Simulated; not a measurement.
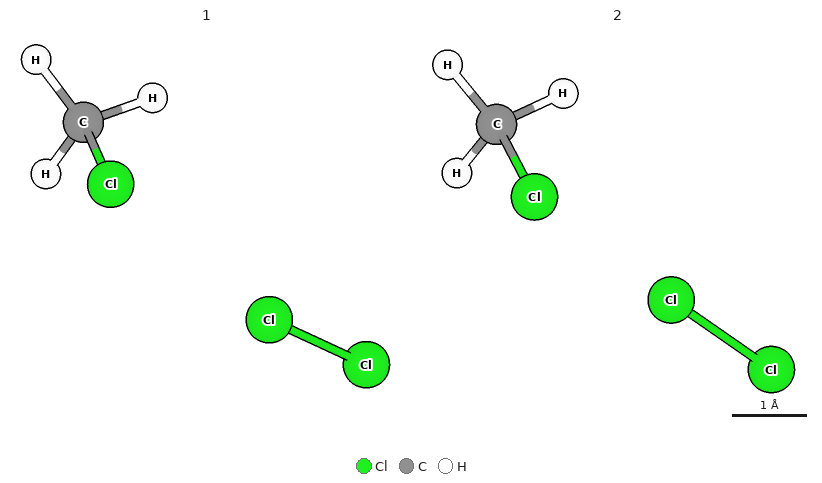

Two geometries of CH$_{3}$Cl$_{3}$ (coarse preliminary run), drawn at one scale. One is the start of a relaxation, the other its converged end. The picture is a ball-and-stick view, seen from a free direction.

Method: RKS PBE-D4/def2-SVP. (force threshold 0.03 eV/Å; at most 250 steps)

Q: Which one is relaxed?

A: Structure 2 is the relaxed one. Over 5 geometry steps the energy falls by 0.152 eV. Largest force component: 0.94 eV/Å at the start, 0.012 eV/Å at the end. The largest move after the best rigid fit is that of a Cl atom, 0.30 Å. Largest moves by element: Cl 0.30 Å, H 0.14 Å, C 0.05 Å. Near-neighbour distances that change, for instance: Cl–Cl 3.305 → 2.791 Å, Cl–Cl 2.016 → 2.106 Å, C–H 1.085 → 1.104 Å, C–Cl 1.778 → 1.796 Å.

Limits of the set-up: the start holds two separate molecules, 3.3 Å apart at their closest, whose relative position is a soft coordinate.

The run behind this (7 atoms in its input) took 4.8 s (wall time) on 4 threads of Arm Neoverse V1. The command was `dft run in.yaml --threads 4 --pin off --events-out ev --progress --plain --max-ram 9574MiB`. The host was shared, and the program was a development build.
